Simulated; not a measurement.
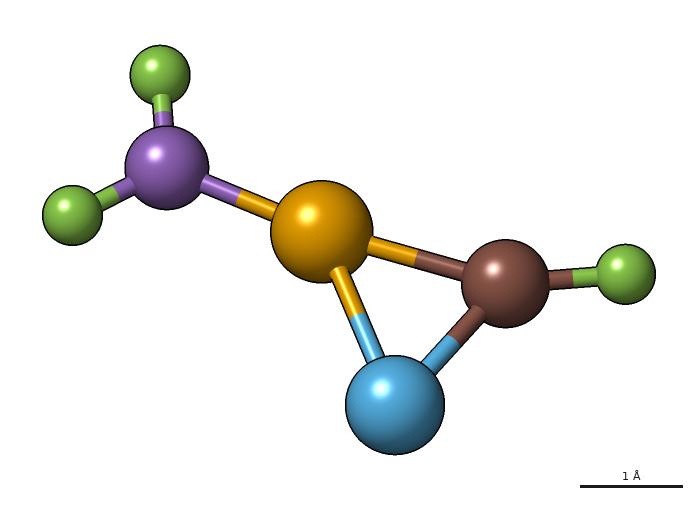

Ball-and-stick drawing of a structure. Every bond is drawn as one stick, whatever its order. Colours: carbon purple, silicon orange, boron brown, sulfur blue, hydrogen green.

The geometry was computed by an optimisation with PBE0-D4/def2-TZVP. No frequency run is at hand to confirm it as a minimum.

What is the molecular formula?

Answer. CH3BSSi, 7 atoms: 1 carbon, 3 hydrogen, 1 boron, 1 sulfur and 1 silicon.

Give the symmetry (Schoenflies symbol).

Answer. Cs.

How many atoms are distinct by symmetry?

Answer. 7: 1 C, 1 Si, 1 B, 1 S, 1 H, 1 H, 1 H.

The parts below concern this one geometry. Atoms keep their numbers from picture to picture.

**Charges**

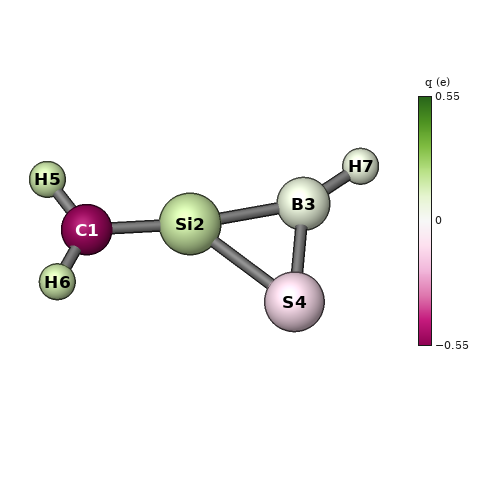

Atoms are coloured by their Mulliken charges. No frequency run is at hand to confirm it as a minimum. Properties computed with RKS PBE0-D4/def2-TZVP.

Which atom carries the highest charge (most positive or least negative)?

Answer. Si2 (0.17 e).

And the lowest?

Answer. C1 (−0.52 e).

List the Mulliken charges.

```json
{"atom": "C1", "value (e)": "−0.52"}
{"atom": "Si2", "value (e)": "0.17"}
{"atom": "B3", "value (e)": "0.07"}
{"atom": "S4", "value (e)": "−0.12"}
{"atom": "H5", "value (e)": "0.16"}
{"atom": "H6", "value (e)": "0.16"}
{"atom": "H7", "value (e)": "0.07"}
```

**Electronic properties**

No frequency run is at hand to confirm it as a minimum. Properties computed with RKS PBE0-D4/def2-TZVPP.

Computed properties:

- HOMO energy (Kohn–Sham orbital): −6.50 eV
- LUMO energy (Kohn–Sham orbital): −2.49 eV
- HOMO–LUMO gap: 4.01 eV
- dispersion correction: −14.7 kJ/mol

**Dipole moment**

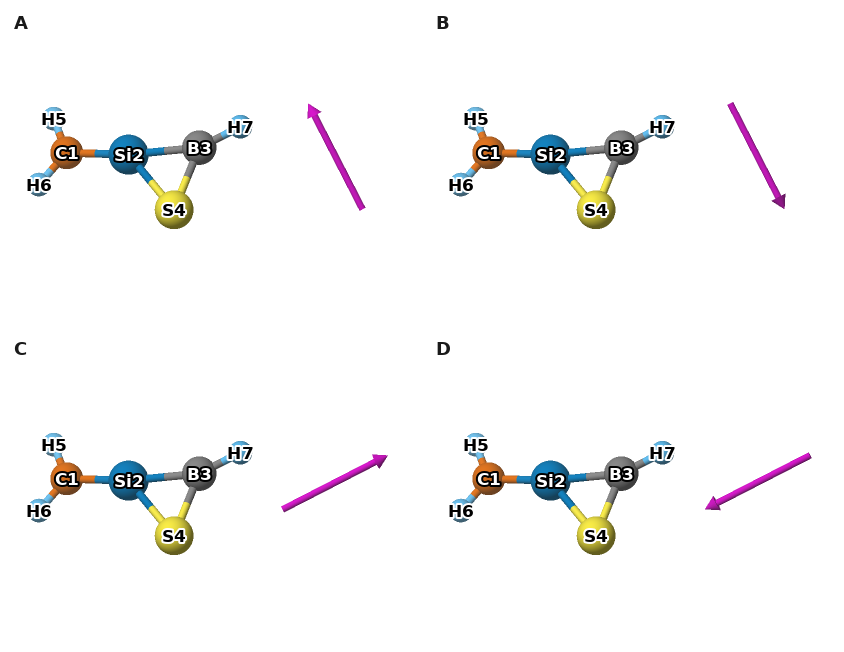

The same molecule four times, each with an arrow. No frequency run is at hand to confirm it as a minimum. Level of theory: RKS PBE0-D4/def2-TZVP.

Which arrow points along the dipole moment, from the negative to the positive end?

Answer. C. The dipole moment is 0.65 D; it points from the side of H6 to the side of H7 (the outermost atoms at the two ends).

Mulliken values depend strongly on the basis set and can even reverse the polarity of a bond.

Wall-clock times with 7 atoms in the input: PBE0-D4/def2-TZVPP, 2.8 s; PBE0-D4/def2-TZVP, 43 s. They ran on 2 threads of Arm Neoverse V2. Launch command: `dft run in.yaml --threads 2 --pin off --events-out ev --progress --plain --max-ram 4352MiB`. This isn't a like-for-like benchmark. The hosts were shared with other jobs. The program was a development build.
